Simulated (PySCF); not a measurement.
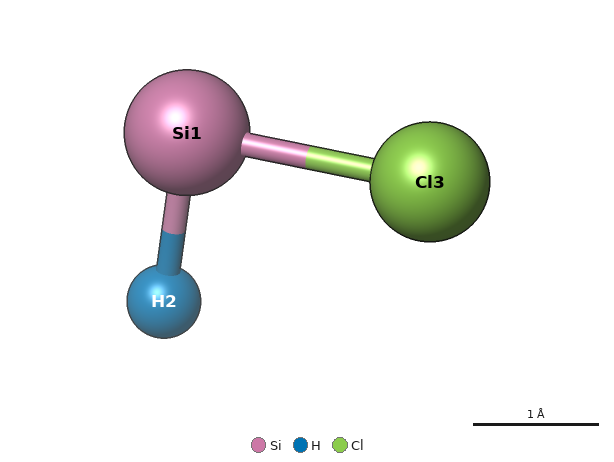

Orthographic view. Depth is shown by fading: the farther an atom, the more it takes the colour of the background. Computed geometry: PBE0-D4/def2-TZVP optimisation. No frequency run is at hand to confirm it as a minimum.

Give the geometry as a Z-matrix, atoms in numerical order, with these reference atoms: 2 to 1; 3 to 1, 2.

```
Si 
H    1   1.529
Cl   1   2.077   2    94.7
```

Timing: the PBE0-D4/def2-TZVP relaxation behind this (3 atoms in its input) took 21 s of wall time on 4 threads of Intel Xeon at 2.5 GHz. The host was shared, so the time is rough.
